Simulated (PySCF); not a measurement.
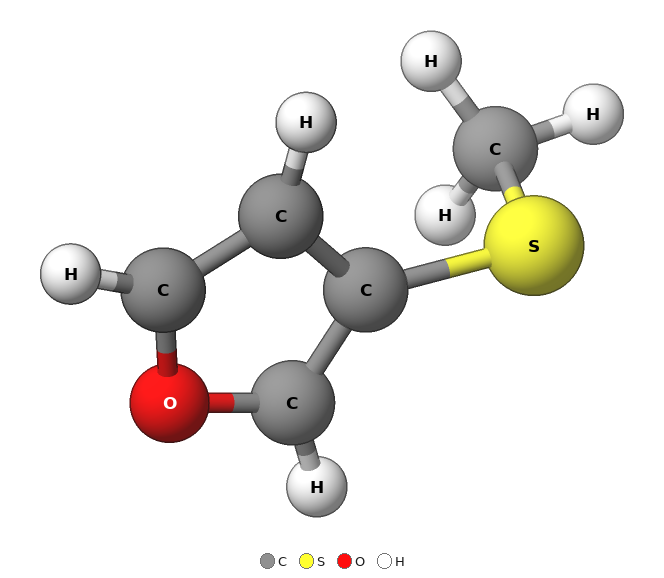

Geometry: an image of a reaction path computed with GFN2-xTB, not a minimum. Level of theory: PBE0/pcSseg-1, gas phase (PySCF 2.14.0).

Computed properties:

The species is C5H6OS (`CSc1ccoc1`).
- dipole moment: 1.57 D
- HOMO energy (Kohn–Sham orbital): −6.60 eV
- LUMO energy (Kohn–Sham orbital): −0.06 eV
- HOMO–LUMO gap: 6.54 eV

Time and hardware: the PBE0/pcSseg-1 NMR shielding run behind this (13 atoms in its input) took 15 s on one thread of Intel Xeon Platinum 8559C, with a peak memory of 0.75 GiB. The host was shared with other jobs.
